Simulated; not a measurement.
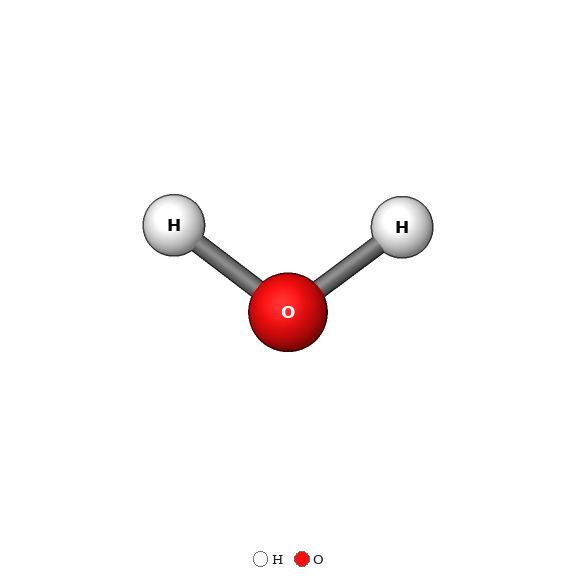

Harmonic vibrations computed with RKS PBE0-D4/def2-TZVP at a stationary point of the same level.

### How many imaginary frequencies does it have?

A minimum: no imaginary frequency, and the lowest mode lies at 1623 cm⁻¹.

### How many vibrational modes are there, and where do they lie?

3 modes: 1623, 3852, 3959 cm⁻¹.

Time and hardware: the PBE0-D4/def2-TZVP vibrational analysis behind this (3 atoms in its input) took 3.1 s of wall time on 4 threads of Intel Xeon at 2.5 GHz. The host was shared, so the time is rough. The program was a development build.
